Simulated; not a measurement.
Single-point calculation, with input and output: LaP

System: LaP (slab, 2 atoms in the cell).
Method: DFT, PBE, dispersion d3bj, plane waves, PAW, no spin polarisation.

Figures and captions count atoms from 1; the log counts them from 0 in places.

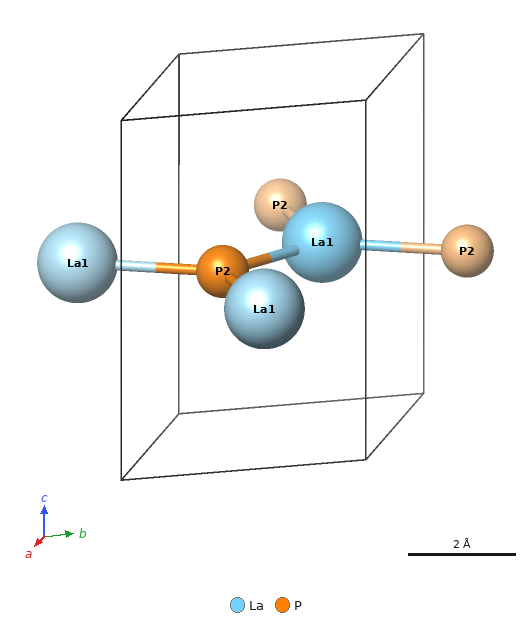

**Figure 1.** The structure as given in the input (ball-and-stick view of the cell of the calculation, with the vacuum cut short, seen slightly off an axis; neighbours outside the cell are drawn fainter; atoms are numbered from 1 in the order of the input).

Summary

- outcome: converged
- electrons treated: 16
- free energy: −7007.0438 eV
- Fermi energy: −3.014 eV
- gap on the k-point mesh: 1.23 eV
- largest force (length of the vector): under 0.001 eV/Å
- hardware: 2 threads of Arm Neoverse V2, 24 GiB of memory available, shared host
- wall time: 7.6 s (CPU time 15 s)
- peak memory: 0.67 GiB

Remarks

Settings chosen away from the usual ones: scf.occupations.width set to 0.05 (from 0.02).

The input
```yaml
crystal:
  lattice:
    - [4.8970370546, 0.0, 0.0]
    - [-2.4485185273, 4.1578024437, 0.0]
    - [0.0, 0.0, 28.0]
  atoms:
    - { symbol: La, position: [0.3319091459, 0.6638182919, 0.5] }
    - { symbol: P, position: [0.6680908541, 0.3361817081, 0.5] }
  periodic: [true, true, false]
basis:
  ecutwfc: 420
kpoints:
  mp_grid: { grid: [9, 9, 1] }
hamiltonian:
  xc: pbe
  dispersion: d3bj
scf:
  occupations: { method: gaussian, width: 0.05 }
output:
  forces: true
  eigenvalues: true
  stress: true
```

Launch command:
```bash
dft run input.yaml --threads 2 --pin off --max-ram 5632MiB --backend cpu --events-out ev --progress --plain --runs-dir out
```

What the program printed
```
Engine: dft, aarch64-unknown-linux-gnu
Pseudopotentials: kind: paw
Pseudopotential: La, paw, valence charge 11, recommended cutoff 420 eV (normal), La.paw
Pseudopotential: P, paw, valence charge 5, recommended cutoff 420 eV (normal), P.paw
Functional definition: PBE
  parameter kappa = 0.804
  parameter beta = 0.06672455060314922
  exchange = pbe_x(kappa = kappa, mu = beta*pi^2/3)
  correlation = pbe_c(beta = beta)
Crystal: 2 atoms, lattice volume = 570.106 Å³
Basis set: ecut = 420 eV, 11069 PW (Γ), exchange–correlation on 72×72×384 points (8 copies of the dense FFT grid, shifted against one another)
Bands: 12, of which v1, the nominal top of the filled ones, is band 8 counted from 1 (7 counted from 0)
Symmetry: 4 space group operations
Space group: Amm2 (ITA 38), of the structure as read, at distance tolerance 8.3e-5 Å
k-points: 25 of 81 (time reversal used)
Non-local potential: La, projectors of the file, l = 0: 3, l = 1: 2, l = 2: 2, l = 3: 3
Non-local potential: P, projectors of the file, l = 0: 2, l = 1: 2, l = 2: 2
PAW form: soft (Blöchl's): semilocal exchange-correlation on the pseudo side does not see the compensation charge
PAW one-centre angular grid: La, 590 points (default); XC on 64 Gauss nodes
PAW one-centre angular grid: P, 110 points (default); XC on 64 Gauss nodes
Initial density: superposition of atomic densities (neutral atoms: chi_scale 0, normalization atom), corrected by the library's trained network
Initial wavefunctions: pseudopotential atomic-orbital guess
Functional: x = pbe(κ = 0.804, μ = 0.2195149727645171), c = pbe(β = 0.06672455060314922)
SCF iter   1: F=—  HF=-7007.040039 eV  |F-HF|=—  |Δ(HF+E_count)|=         —  Δρ=1.22e-3  dr2=1.76e-2  ethr=1.77e-3  ⟨swp⟩=7.6  Hψ=2260  notcnv=0
preconditioner: auto → none  [insulator: Δε(μ)=1.321 eV  Ē_g=4.769 eV  σ=0.050 eV  W_gap=1.00  n_scr=16 (ndim 8)  ℏωp=4.4 eV  f_vac=0.794  D(μ)=0.00/eV (n_scr^D=0)  ε∞_Penn≈1.9]
SCF iter   2: F=—  HF=-7007.043185 eV  |F-HF|=—  |Δ(HF+E_count)|=   3.15e-3  Δρ=9.11e-4  dr2=8.86e-3  ethr=1.10e-4  ⟨swp⟩=4.4  Hψ=1001  notcnv=0
SCF iter   3: F=—  HF=-7007.042259 eV  |F-HF|=—  |Δ(HF+E_count)|=   9.27e-4  Δρ=3.55e-4  dr2=6.75e-4  ethr=5.54e-5  ⟨swp⟩=3.7  Hψ=556  notcnv=0
SCF iter   4: F=—  HF=-7007.043697 eV  |F-HF|=—  |Δ(HF+E_count)|=   1.44e-3  Δρ=6.88e-5  dr2=2.18e-5  ethr=4.22e-6  ⟨swp⟩=3.8  Hψ=584  notcnv=0
SCF iter   5: F=—  HF=-7007.043746 eV  |F-HF|=—  |Δ(HF+E_count)|=   4.95e-5  Δρ=2.06e-5  dr2=1.79e-6  ethr=1.36e-7  ⟨swp⟩=2.3  Hψ=531  notcnv=0
SCF iter   6: F=—  HF=-7007.043752 eV  |F-HF|=—  |Δ(HF+E_count)|=   5.72e-6  Δρ=4.56e-6  dr2=1.74e-7  ethr=1.12e-8  ⟨swp⟩=3.5  Hψ=581  notcnv=0
SCF iter   7: F=-7007.043752 eV  HF=-7007.043752 eV  |F-HF|=9.66e-9  |Δ(HF+E_count)|=   1.24e-7  Δρ=1.60e-6  dr2=2.10e-8  ethr=6.25e-10  ⟨swp⟩=12.0  Hψ=2152  notcnv=0
SCF 1 converged in 7 iterations: F = -7007.043752 eV  dr2 = 2.10e-8
  greatest PAW one-centre occupation: 0.970 electrons in one spin orbital (limit 2), on the La atom at site 0 (counted from 0), in its partial waves of l = 0
SCF converged after 7 iterations
Free energy (F): -7007.043752 eV
Harris-Foulkes:  -7007.043752 eV  (|F-HF|=9.66e-9)
Internal energy: -7007.043752 eV  (E = F + TS)
E sigma→0 (E₀):  -7007.043752 eV
Fermi energy:    -3.014036 eV
--- Per-component energies (eV) ---
  E_band       = -241.945157
  E_kinetic    = 259.465139
  E_local      = -7700.787902  (includes V_loc(G=0)·N_el)
  E_nonlocal   = 131.220877
  E_hartree    = 3673.098012
  E_xc         = -198.981889
  E_vxc        = -205.654581  (∫ρ·V_xc dr)
  E_paw        = -5986.910433  (= ΣΔE_a)
  E_vpaw       = -72.385553  (= ΣTr[D̂ρ^β])
  E_aug_tail   = 0.000003  (compensation charges beyond the density's cutoff)
  E_ewald      = 2816.088307
  E_disp       = -0.235866  (pairwise vdW)
  E_smearing   = -0.000000  (= −TS)
  E_closure    = 0.000000  (closes the sum)
  Σ components = -7007.043752   (vs F -7007.043752, Δ=0.00e0)
--- Forces (eV/Å), atoms counted from 1 ---
  atom   1  La     0.00000000    -0.00042226     0.00000000
  atom   2  P      0.00000000     0.00037096     0.00000000
  max |Σ_I F_I| component: 5.13e-5 eV/Å
--- 2D stress c σ (N/m, compression-positive) ---
       -0.727674       0.000000       0.000000
        0.000000      -0.658335       0.000000
        0.000000       0.000000       0.000000
  P = ½ c Tr σ = -0.6930 N/m
--- Band table (eV; the first three rows and the last of 25) ---
  k-point 0: bands = ["-36.1241", "-20.0547", "-19.7478", "-19.7467", "-11.9670", "-5.0796", "-5.0509", "-4.1094", "-2.3975", "-1.4675", "-1.4163", "-1.4065"]
  k-point 1: bands = ["-36.1233", "-20.0530", "-19.7735", "-19.7527", "-11.8924", "-5.0979", "-4.9676", "-4.1655", "-2.3099", "-1.4511", "-1.4217", "-1.4147"]
  k-point 2: bands = ["-36.1211", "-20.0487", "-19.8399", "-19.7649", "-11.7059", "-5.1462", "-4.6549", "-4.2946", "-2.0913", "-1.4500", "-1.4477", "-1.4095"]
  k-point 24: bands = ["-36.1181", "-20.0426", "-19.9202", "-19.8021", "-11.3765", "-5.0502", "-4.4746", "-4.0097", "-1.8267", "-1.6939", "-1.5266", "-1.4192"]
```
